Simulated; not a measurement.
# Y/SnS₂/Y, plane by plane

A film of SnS₂ between Y on both sides, with empty space beyond the electrodes. The atoms were relaxed with PBE with D3(BJ) dispersion.

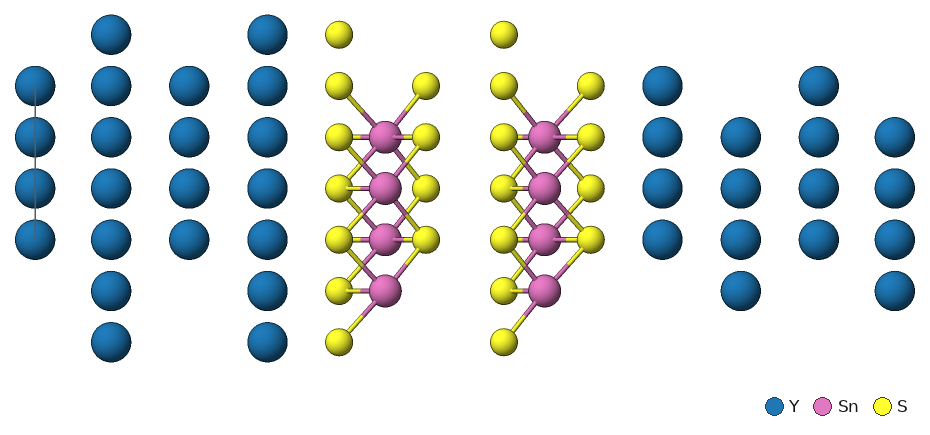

Left to right the picture shows four planes of Y, six planes that each hold Sn or S, and four planes of Y. From its first to its last plane the SnS₂ film measures 9.03 Å. On both sides the electrode's nearest plane stands 2.57 Å away. To share one net in the plane, the materials are stretched (+) or compressed (−) along the interface: Y by +0.5 %.

| plane | atoms | distance to the next (Å) |
| --- | --- | --- |
| 1 | 1 Y | 2.73 |
| 2 | 1 Y | 2.80 |
| 3 | 1 Y | 2.81 |
| 4 | 1 Y | 2.57 |
| 5 | 1 S | 1.66 |
| 6 | 1 Sn | 1.46 |
| 7 | 1 S | 2.80 |
| 8 | 1 S | 1.46 |
| 9 | 1 Sn | 1.65 |
| 10 | 1 S | 2.57 |
| 11 | 1 Y | 2.81 |
| 12 | 1 Y | 2.80 |
| 13 | 1 Y | 2.73 |
| 14 | 1 Y |  |

The run (relaxation of atoms, PBE+D3(BJ), Y4SnS2, 14 atoms, k-mesh 8×8×1, cutoff 420 eV) took 50 s on 4 threads of Arm Neoverse V2, shared host.
